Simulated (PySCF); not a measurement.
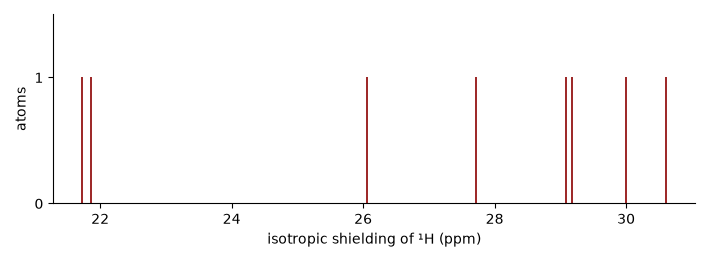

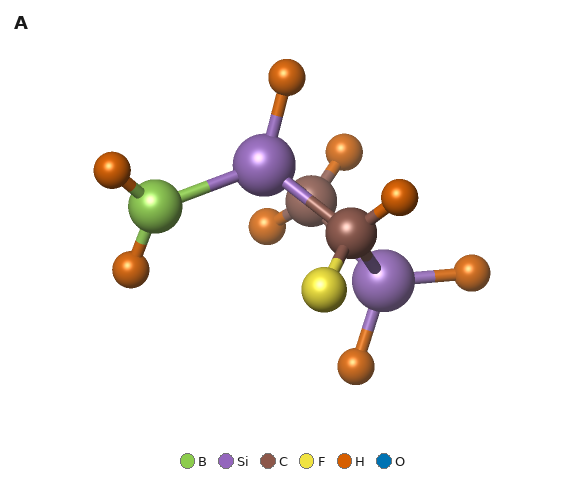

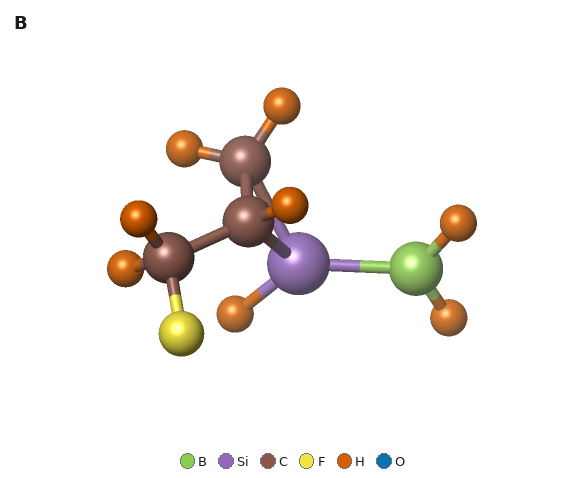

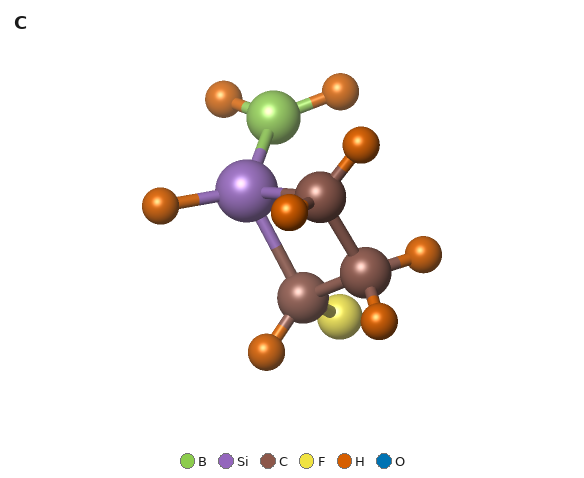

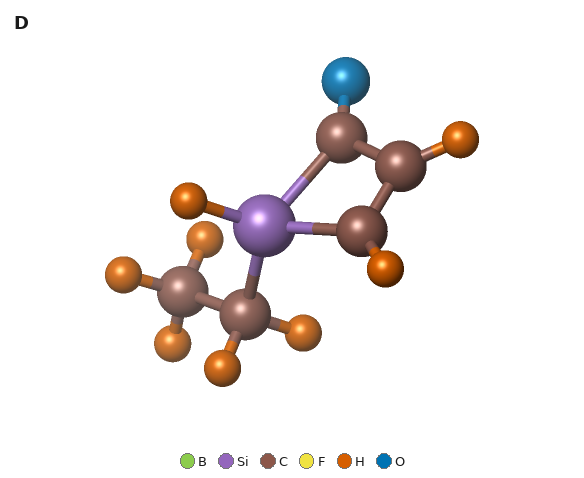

The sticks are computed shieldings of one of the molecules, for one fixed geometry (GFN2-xTB) with near-equal lines merged to their mean. Low shielding means a high chemical shift. Method: GIAO PBE0/pcSseg-1 NMR shielding, non-relativistic, gas phase (PySCF 2.14.0).

Match the spectrum to a structure.

Answer. B, `B[Si@@H]1C[C@H]1CF`. Its 8 H atoms give lines at 21.73, 21.87, 26.06, 27.71, 29.09, 29.17, 30.00, 30.60 ppm.

The geometry is semi-empirical. Around B, Si such bond lengths and angles can be off by a tenth of an ångström or more and by several degrees, and values that hang on the shape move with them.

Cost: 4 timed runs behind this (PBE0/pcSseg-1 NMR shielding; inputs of 14 to 15 atoms) needed 17 to 25 s of wall time each, on one thread of Arm Neoverse V2. The hosts were shared, so the times are rough.
